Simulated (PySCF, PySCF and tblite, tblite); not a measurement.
**C8H10O2: telling isomers apart by computed NMR**

Can the signals of one isomer of C8H10O2 be assigned among several candidates?

Computed with tblite 0.8.0 (tight binding) and PySCF 2.14.0 (DFT, with response routines of our own); each step states its level. Atoms count from 0 throughout.

## 1. The starting structure

20 atoms, charge 0, multiplicity 1; geometry from: MMFF94s geometry. This is the first candidate.

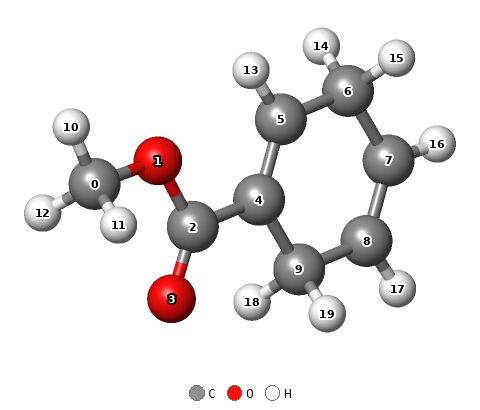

The starting geometry (carbon grey, oxygen red, hydrogen white), atoms numbered.

## 2. GFN2-xTB relaxation, isomer A, conformer 1

The job: settings as JSON, then the geometry in Å.

```
{"job": {"xc": "GFN2-xTB", "basis": "xTB", "kind": "relax"}, "charge": 0, "multiplicity": 1}
C     -3.619800    -0.131900     0.017800
O     -2.273500     0.308300     0.050500
C     -1.356800    -0.713300     0.042800
O     -1.641200    -1.892900    -0.018500
C      0.031900    -0.202700     0.092100
C      0.328000     1.111900     0.136500
C      1.739900     1.642700     0.181400
C      2.793600     0.570100     0.169100
C      2.503400    -0.747200     0.111800
C      1.086400    -1.277600     0.068900
H     -4.270000     0.756500     0.038000
H     -3.866000    -0.747600     0.894800
H     -3.833600    -0.676100    -0.897200
H     -0.446500     1.864700     0.149800
H      1.893100     2.312700    -0.669900
H      1.860500     2.239500     1.106800
H      3.826400     0.889400     0.199500
H      3.301400    -1.480200     0.098600
H      0.982500    -1.874100    -0.840800
H      0.955000    -1.941500     0.930000
```

Run with:

```bash
$ OMP_NUM_THREADS=1 python ens_run.py task.json out
```

This one command runs the whole study; its stages follow in the order run.

The log of the run:

```text
step      E/eV     max force
  0    -825.30549    1.727
  1    -825.35974    1.462
  2    -825.39012    0.295
  3    -825.39902    0.219
  4    -825.40510    0.177
  5    -825.40736    0.136
  6    -825.40950    0.107
  7    -825.41102    0.093
  8    -825.41179    0.082
  9    -825.41233    0.056
 10    -825.41274    0.044
 11    -825.41305    0.053
 12    -825.41336    0.044
 13    -825.41363    0.041
 14    -825.41383    0.031
 15    -825.41383    0.031
 16    -825.41391    0.024
 17    -825.41400    0.022
 18    -825.41403    0.014
 19    -825.41406    0.020
 20    -825.41408    0.014
 21    -825.41410    0.014
 22    -825.41412    0.011
 23    -825.41413    0.010
 24    -825.41414    0.011
 25    -825.41415    0.008
 26    -825.41416    0.006
 27    -825.41416    0.006
 28    -825.41417    0.008
 29    -825.41417    0.006
 30    -825.41418    0.003
```

Hardware: 1 thread of Arm Neoverse V1, shared host.

Gain 0.109 eV; displacement 0.03 Å root mean square.

GFN2-xTB relaxation, isomer A, conformer 2:

The job: settings as JSON, then the geometry in Å.

```
{"job": {"xc": "GFN2-xTB", "basis": "xTB", "kind": "relax"}, "charge": 0, "multiplicity": 1}
C      3.557600     0.252500     0.408200
O      2.124800     0.415300     0.426400
C      1.475300    -0.454900    -0.372400
O      1.987000    -1.292500    -1.092600
C     -0.001300    -0.219600    -0.276100
C     -0.819900    -0.991900    -1.031600
C     -2.309700    -0.856300    -1.032400
C     -2.812500     0.224400    -0.111800
C     -2.009200     0.990500     0.630300
C     -0.517700     0.861900     0.634700
H      3.829200    -0.746400     0.750800
H      3.979300     0.987900     1.093500
H      3.931700     0.446900    -0.586500
H     -0.398100    -1.762800    -1.679700
H     -2.651300    -0.639700    -2.047500
H     -2.753400    -1.815000    -0.713600
H     -3.894000     0.366600    -0.069600
H     -2.445500     1.752900     1.270400
H     -0.090100     1.832100     0.336500
H     -0.187400     0.659100     1.664600
```

The log of the run:

```text
step      E/eV     max force
  0    -825.33863    1.239
  1    -825.39090    0.828
  2    -825.41321    0.298
  3    -825.42178    0.279
  4    -825.42873    0.214
  5    -825.43158    0.121
  6    -825.43392    0.120
  7    -825.43526    0.140
  8    -825.43583    0.084
  9    -825.43616    0.038
 10    -825.43616    0.038
 11    -825.43628    0.033
 12    -825.43653    0.048
 13    -825.43664    0.036
 14    -825.43688    0.038
 15    -825.43699    0.041
 16    -825.43707    0.021
 17    -825.43711    0.020
 18    -825.43715    0.019
 19    -825.43718    0.013
 20    -825.43719    0.009
 21    -825.43720    0.006
 22    -825.43720    0.005
 23    -825.43721    0.005
 24    -825.43721    0.004
 25    -825.43721    0.004
```

Hardware: 1 thread of Arm Neoverse V1, shared host.

Relaxing gained 0.099 eV and moved the atoms by 0.03 Å on average (rms).

## 3. Shieldings, isomer A, conformer 1: KT3/pcSseg-1 in dichloromethane

The job: settings as JSON, then the geometry in Å.

```
{"job": {"xc": "KT3", "basis": "pcSseg-1", "solvent": "dichloromethane", "kind": "nmr", "pop": true}, "charge": 0, "multiplicity": 1}
C     -3.613076    -0.127790     0.019725
O     -2.259276     0.295523     0.060392
C     -1.343658    -0.690842     0.039209
O     -1.646296    -1.859579    -0.012137
C      0.049606    -0.197423     0.085689
C      0.341468     1.100938     0.139326
C      1.732150     1.636034     0.188215
C      2.770823     0.557727     0.166127
C      2.485262    -0.730539     0.112817
C      1.094753    -1.275359     0.067990
H     -4.215691     0.776585     0.041231
H     -3.839089    -0.761064     0.880480
H     -3.806184    -0.697143    -0.892160
H     -0.454994     1.831466     0.149331
H      1.886382     2.317178    -0.658122
H      1.851224     2.247335     1.091692
H      3.797406     0.895829     0.197136
H      3.275246    -1.468697     0.099204
H      0.960560    -1.889711    -0.829460
H      0.928235    -1.949791     0.915565
```

The log of the run:

```text
coarse grid: 17064 points
cycle   1  E = -468.0488466710  dE =  1.451e+00  |g| = 1.058e+00  |ddm| = 4.321e+00
cycle   2  E = -467.3899049503  dE =  6.589e-01  |g| = 2.054e+00  |ddm| = 3.115e+00
cycle   3  E = -468.2257853472  dE = -8.359e-01  |g| = 4.623e-01  |ddm| = 2.522e+00
cycle   4  E = -468.2681719457  dE = -4.239e-02  |g| = 1.504e-01  |ddm| = 4.955e-01
cycle   5  E = -468.2715658078  dE = -3.394e-03  |g| = 5.773e-02  |ddm| = 1.282e-01
cycle   6  E = -468.2722783511  dE = -7.125e-04  |g| = 1.552e-02  |ddm| = 6.449e-02
cycle   7  E = -468.2723284935  dE = -5.014e-05  |g| = 5.949e-03  |ddm| = 2.076e-02
cycle   8  E = -468.2723361603  dE = -7.667e-06  |g| = 2.292e-03  |ddm| = 6.274e-03
final grid: 165800 points
cycle   9  E = -468.3398212391  dE = -2.804e-04  |g| = 2.162e-02  |ddm| = 9.722e-02
cycle  10  E = -468.3395667876  dE =  2.545e-04  |g| = 4.140e-02  |ddm| = 5.934e-02
cycle  11  E = -468.3398981765  dE = -3.314e-04  |g| = 6.345e-03  |ddm| = 4.117e-02
cycle  12  E = -468.3399068527  dE = -8.676e-06  |g| = 1.771e-03  |ddm| = 6.148e-03
cycle  13  E = -468.3399074103  dE = -5.575e-07  |g| = 4.364e-04  |ddm| = 1.481e-03
cycle  14  E = -468.3399074476  dE = -3.736e-08  |g| = 1.665e-04  |ddm| = 5.240e-04
cycle  15  E = -468.3399074539  dE = -6.283e-09  |g| = 5.844e-05  |ddm| = 1.920e-04
cycle  16  E = -468.3399074548  dE = -8.730e-10  |g| = 1.531e-05  |ddm| = 6.444e-05
converged SCF energy = -468.3399074548

GIAO shielding tensors (ppm)
atom      isotropic    diamagn.    paramagn.     s11        s22        s33       span
  0 C      131.799     240.882    -109.083    102.072    116.859    176.466     74.393
  1 O      153.064     404.741    -251.677    -22.748    240.872    241.069    263.817
  2 C       23.015     254.086    -231.071    -57.115     55.335     70.826    127.941
  3 O      -44.215     405.249    -449.464   -287.683   -167.739    322.778    610.460
  4 C       61.445     262.703    -201.258    -26.074     69.205    141.204    167.278
  5 C       48.974     253.362    -204.388    -52.460     39.460    159.923    212.383
  6 C      151.073     252.054    -100.980    130.537    160.236    162.447     31.910
  7 C       65.385     253.481    -188.096    -34.688     72.018    158.826    193.514
  8 C       63.210     252.721    -189.512    -37.012     69.888    156.753    193.765
  9 C      154.465     246.170     -91.706    135.517    162.081    165.796     30.278
 10 H       27.838      27.396       0.442     24.201     26.322     32.991      8.790
 11 H       27.731      27.366       0.365     24.069     25.498     33.628      9.559
 12 H       27.721      27.604       0.117     24.067     25.492     33.605      9.538
 13 H       24.559      35.318     -10.759     21.728     23.377     28.572      6.845
 14 H       28.374      29.042      -0.668     24.542     26.916     33.664      9.122
 15 H       28.370      28.735      -0.365     24.546     26.899     33.665      9.118
 16 H       25.942      28.475      -2.533     23.903     26.114     27.808      3.905
 17 H       25.778      28.748      -2.970     23.627     26.167     27.540      3.912
 18 H       28.600      30.505      -1.905     24.325     28.282     33.192      8.866
 19 H       28.605      30.205      -1.599     24.348     28.263     33.205      8.857
```

Run time: 34 s. Hardware: 1 thread of Arm Neoverse V1, shared host; peak memory 1.1 GiB.

This run: HOMO -5.88 eV, LUMO -1.97 eV; dipole 2.80 D.

## 4. Single-point energy, isomer A, conformer 1: B3LYP/def2-SVP in dichloromethane

The job, as its differences from that of step 3:

```diff
@@ -1,2 +1,2 @@
-{"job": {"xc": "KT3", "basis": "pcSseg-1", "solvent": "dichloromethane", "kind": "nmr", "pop": true}, "charge": 0, "multiplicity": 1}
+{"job": {"xc": "B3LYP", "basis": "def2-SVP", "solvent": "dichloromethane", "kind": "sp"}, "charge": 0, "multiplicity": 1}
 C     -3.613076    -0.127790     0.019725
```

The log of the run:

```text
coarse grid: 17064 points
cycle   1  E = -460.6957779255  dE =  1.579e+00  |g| = 9.391e-01  |ddm| = 5.050e+00
cycle   2  E = -460.3614752305  dE =  3.343e-01  |g| = 1.622e+00  |ddm| = 2.641e+00
cycle   3  E = -460.8566390417  dE = -4.952e-01  |g| = 2.644e-01  |ddm| = 1.885e+00
cycle   4  E = -460.8698783935  dE = -1.324e-02  |g| = 9.144e-02  |ddm| = 3.314e-01
cycle   5  E = -460.8712468961  dE = -1.369e-03  |g| = 2.641e-02  |ddm| = 8.327e-02
cycle   6  E = -460.8714017978  dE = -1.549e-04  |g| = 6.439e-03  |ddm| = 3.339e-02
cycle   7  E = -460.8714107075  dE = -8.910e-06  |g| = 1.928e-03  |ddm| = 8.878e-03
final grid: 165800 points
cycle   8  E = -460.9706640372  dE = -5.145e-05  |g| = 7.534e-03  |ddm| = 4.816e-02
cycle   9  E = -460.9706484337  dE =  1.560e-05  |g| = 1.139e-02  |ddm| = 1.968e-02
cycle  10  E = -460.9706771749  dE = -2.874e-05  |g| = 1.903e-03  |ddm| = 1.237e-02
cycle  11  E = -460.9706779153  dE = -7.404e-07  |g| = 2.765e-04  |ddm| = 1.786e-03
cycle  12  E = -460.9706779245  dE = -9.228e-09  |g| = 1.673e-04  |ddm| = 4.020e-04
cycle  13  E = -460.9706779299  dE = -5.376e-09  |g| = 3.883e-05  |ddm| = 1.688e-04
cycle  14  E = -460.9706779302  dE = -3.265e-10  |g| = 1.187e-05  |ddm| = 5.368e-05
converged SCF energy = -460.9706779302
```

Run time: 16 s. Hardware: 1 thread of Arm Neoverse V1, shared host; peak memory 0.84 GiB.

In short: HOMO -6.60 eV, LUMO -1.11 eV; dipole 2.74 D.

## 5. Shieldings, isomer A, conformer 2: KT3/pcSseg-1 in dichloromethane

The job: settings as JSON, then the geometry in Å.

```
{"job": {"xc": "KT3", "basis": "pcSseg-1", "solvent": "dichloromethane", "kind": "nmr", "pop": false}, "charge": 0, "multiplicity": 1}
C      3.540990     0.253350     0.408452
O      2.130759     0.400788     0.428480
C      1.441981    -0.437098    -0.367716
O      1.976832    -1.267694    -1.063207
C     -0.016727    -0.213269    -0.281180
C     -0.824117    -0.976268    -1.017681
C     -2.307731    -0.856359    -1.025093
C     -2.800841     0.222026    -0.110844
C     -2.005333     0.980528     0.621391
C     -0.513332     0.865345     0.635214
H      3.822822    -0.753171     0.725284
H      3.934227     0.996078     1.098039
H      3.926823     0.421921    -0.599266
H     -0.387355    -1.734090    -1.654401
H     -2.649843    -0.661341    -2.049116
H     -2.749997    -1.818419    -0.737727
H     -3.873510     0.354518    -0.077505
H     -2.417079     1.745422     1.265576
H     -0.066206     1.823508     0.347266
H     -0.167512     0.664903     1.655571
```

The log of the run:

```text
coarse grid: 17064 points
cycle   1  E = -468.0476584459  dE =  1.456e+00  |g| = 1.060e+00  |ddm| = 4.314e+00
cycle   2  E = -467.3650955648  dE =  6.826e-01  |g| = 2.078e+00  |ddm| = 3.251e+00
cycle   3  E = -468.2219549505  dE = -8.569e-01  |g| = 4.809e-01  |ddm| = 2.665e+00
cycle   4  E = -468.2677240220  dE = -4.577e-02  |g| = 1.543e-01  |ddm| = 5.008e-01
cycle   5  E = -468.2712994524  dE = -3.575e-03  |g| = 5.964e-02  |ddm| = 1.308e-01
cycle   6  E = -468.2720738186  dE = -7.744e-04  |g| = 1.451e-02  |ddm| = 6.564e-02
cycle   7  E = -468.2721193524  dE = -4.553e-05  |g| = 4.288e-03  |ddm| = 2.090e-02
cycle   8  E = -468.2721231355  dE = -3.783e-06  |g| = 1.829e-03  |ddm| = 6.007e-03
final grid: 165800 points
cycle   9  E = -468.3398575410  dE = -2.914e-04  |g| = 1.858e-02  |ddm| = 9.179e-02
cycle  10  E = -468.3397022626  dE =  1.553e-04  |g| = 3.432e-02  |ddm| = 4.519e-02
cycle  11  E = -468.3399133301  dE = -2.111e-04  |g| = 4.113e-03  |ddm| = 3.039e-02
cycle  12  E = -468.3399167738  dE = -3.444e-06  |g| = 1.566e-03  |ddm| = 4.594e-03
cycle  13  E = -468.3399172134  dE = -4.396e-07  |g| = 4.516e-04  |ddm| = 1.401e-03
cycle  14  E = -468.3399172570  dE = -4.353e-08  |g| = 1.095e-04  |ddm| = 5.293e-04
cycle  15  E = -468.3399172593  dE = -2.376e-09  |g| = 5.229e-05  |ddm| = 1.286e-04
cycle  16  E = -468.3399172600  dE = -6.594e-10  |g| = 1.579e-05  |ddm| = 5.487e-05
converged SCF energy = -468.3399172600

GIAO shielding tensors (ppm)
atom      isotropic    diamagn.    paramagn.     s11        s22        s33       span
  0 C      131.750     240.478    -108.728    101.952    116.738    176.560     74.608
  1 O      139.483     403.942    -264.459    -27.333    212.068    233.714    261.047
  2 C       22.229     252.566    -230.337    -57.475     56.482     67.680    125.155
  3 O      -21.763     406.732    -428.494   -234.560   -160.305    329.577    564.137
  4 C       61.858     262.939    -201.082    -29.068     71.471    143.170    172.238
  5 C       48.776     251.702    -202.926    -54.445     38.767    162.007    216.452
  6 C      151.140     252.597    -101.457    130.075    160.306    163.038     32.963
  7 C       65.307     253.713    -188.406    -34.887     71.953    158.854    193.741
  8 C       63.168     253.482    -190.314    -37.278     69.776    157.005    194.282
  9 C      154.209     246.804     -92.595    136.024    162.046    164.558     28.534
 10 H       27.724      27.329       0.395     24.083     25.436     33.653      9.570
 11 H       27.818      27.189       0.629     24.164     26.379     32.912      8.749
 12 H       27.724      27.150       0.573     24.083     25.434     33.653      9.569
 13 H       24.511      34.447      -9.936     22.254     23.353     27.926      5.672
 14 H       28.339      28.086       0.253     24.554     26.747     33.716      9.162
 15 H       28.337      28.315       0.023     24.556     26.740     33.716      9.160
 16 H       25.937      28.808      -2.871     23.895     26.043     27.874      3.979
 17 H       25.821      29.678      -3.857     23.693     26.170     27.600      3.907
 18 H       28.581      31.037      -2.457     24.058     28.725     32.959      8.900
 19 H       28.580      31.242      -2.662     24.061     28.719     32.961      8.900
```

It took 32 s on 1 thread of Arm Neoverse V1, shared host; peak memory 1.1 GiB.

Key values: HOMO -5.87 eV, LUMO -1.97 eV; dipole 2.01 D.

## 6. Single-point energy, isomer A, conformer 2: B3LYP/def2-SVP in dichloromethane

The job, as its differences from that of step 5:

```diff
@@ -1,2 +1,2 @@
-{"job": {"xc": "KT3", "basis": "pcSseg-1", "solvent": "dichloromethane", "kind": "nmr", "pop": false}, "charge": 0, "multiplicity": 1}
+{"job": {"xc": "B3LYP", "basis": "def2-SVP", "solvent": "dichloromethane", "kind": "sp"}, "charge": 0, "multiplicity": 1}
 C      3.540990     0.253350     0.408452
```

The log of the run:

```text
coarse grid: 17064 points
cycle   1  E = -460.6949336525  dE =  1.584e+00  |g| = 9.412e-01  |ddm| = 5.060e+00
cycle   2  E = -460.3493285912  dE =  3.456e-01  |g| = 1.640e+00  |ddm| = 2.652e+00
cycle   3  E = -460.8555383672  dE = -5.062e-01  |g| = 2.739e-01  |ddm| = 1.895e+00
cycle   4  E = -460.8697294916  dE = -1.419e-02  |g| = 9.373e-02  |ddm| = 3.391e-01
cycle   5  E = -460.8711783508  dE = -1.449e-03  |g| = 2.687e-02  |ddm| = 8.620e-02
cycle   6  E = -460.8713418787  dE = -1.635e-04  |g| = 5.950e-03  |ddm| = 3.450e-02
cycle   7  E = -460.8713497419  dE = -7.863e-06  |g| = 1.405e-03  |ddm| = 8.941e-03
final grid: 165800 points
cycle   8  E = -460.9706410888  dE = -5.058e-05  |g| = 6.851e-03  |ddm| = 4.736e-02
cycle   9  E = -460.9706320817  dE =  9.007e-06  |g| = 9.488e-03  |ddm| = 1.808e-02
cycle  10  E = -460.9706524050  dE = -2.032e-05  |g| = 1.557e-03  |ddm| = 1.109e-02
cycle  11  E = -460.9706528572  dE = -4.521e-07  |g| = 3.015e-04  |ddm| = 1.570e-03
cycle  12  E = -460.9706528702  dE = -1.305e-08  |g| = 1.543e-04  |ddm| = 4.031e-04
cycle  13  E = -460.9706528746  dE = -4.448e-09  |g| = 3.357e-05  |ddm| = 1.583e-04
cycle  14  E = -460.9706528749  dE = -2.324e-10  |g| = 7.211e-06  |ddm| = 3.822e-05
converged SCF energy = -460.9706528749
```

It took 16 s on 1 thread of Arm Neoverse V1, shared host; peak memory 0.85 GiB.

In short: HOMO -6.59 eV, LUMO -1.10 eV; dipole 1.92 D.

[end of part 1 of 3]
